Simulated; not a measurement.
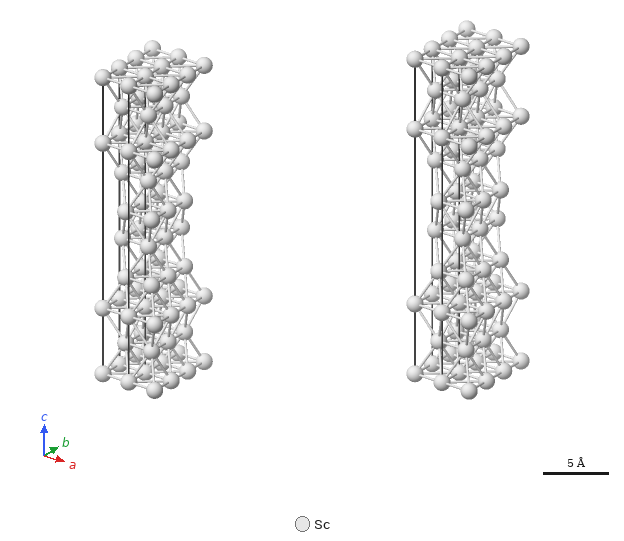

Two geometries of solid Sc (built on the samarium (9R)_166 type) (coarse preliminary run), drawn at one scale. One is the start of a relaxation, the other its converged end. The picture is a ball-and-stick view of the conventional cell (3 times the calculation's cell), repeated 2 × 3 × 1 with one cell outlined, seen slightly off an axis. Lengths and directions refer to the drawn axes.

Method: DFT r2SCAN, scalar-relativistic, plane waves, PAW. Settings: plane-wave cutoff 500 eV; k-point mesh 6 × 6 × 6; occupations gaussian; smearing width 0.1 eV; no spin polarisation; cell and atoms relaxed; force threshold 0.04 eV/Å; at most 70 steps.

Q: Which geometry has the lower energy?

A: The left one is the relaxed one. Case: samarium (9R) type (R-3m, No. 166). Over 2 accepted moves (3 points after the start) the energy falls by 92.5 meV per atom. Largest force component: 0.11 eV/Å at the start, 0.0098 eV/Å at the end. The pressure goes from −6.46 to 0.10 GPa. At 1 point the geometry stayed and the basis and grid were re-selected for the new cell (energy shift of 1.7 meV per atom at most each time). The largest moves relative to the cell, 0.016 Å, are those of Sc atoms. The drawn cell changes as follows: a = b 3.467 → 3.310 Å (−4.5 %), c 25.131 → 23.661 Å (−5.9 %); the volume changes by −14.2 %. Some distances before and after: Sc–Sc 3.435 → 3.224 Å, Sc–Sc 3.436 → 3.263 Å, Sc–Sc 3.467 → 3.310 Å. The space group stays R-3m (No. 166).

Timing: the r2SCAN cell relaxation behind this (3 atoms in its input) took 5 s on 4 threads (processor not recorded). The program was a development build.
